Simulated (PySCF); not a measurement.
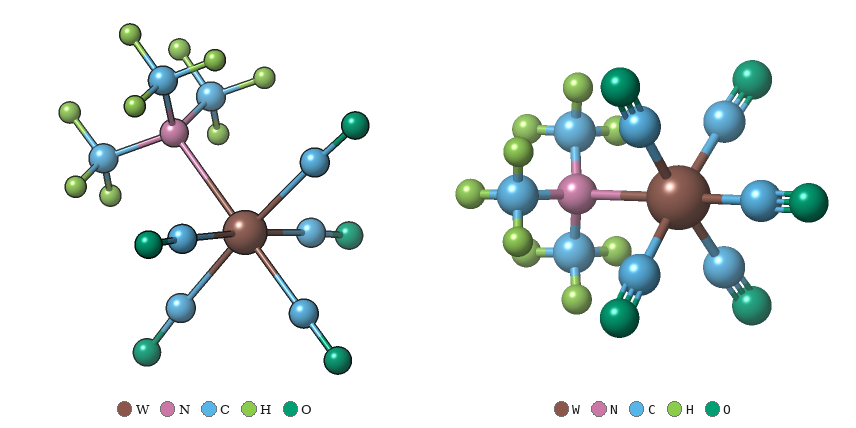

Both panels show the same species.

The species is neutral and a spin singlet. The geometry was computed by an optimisation with PBE0-D3(BJ)/def2-SVP. No frequency run is at hand to confirm it as a minimum.

What is the molecular formula?

C8H9NO5W, 24 atoms: 8 carbon, 9 hydrogen, 1 nitrogen, 5 oxygen and 1 tungsten.

Give a SMILES string for it.

C[N](C)(C)->[W](<-[C-]#[O+])(<-[C-]#[O+])(<-[C-]#[O+])(<-[C-]#[O+])<-[C-]#[O+]

Count the bonded pairs by element.

9 C–H, 5 C–W, 5 C–O, 3 C–N, 1 N–W.

Run time: the PBE0-D3(BJ)/def2-SVP geometry optimisation behind this (24 atoms in its input) took 7.7 min on 2 threads of Intel Xeon Platinum 8259CL, with a peak memory of 2.3 GiB. The host was shared, so the time is rough.
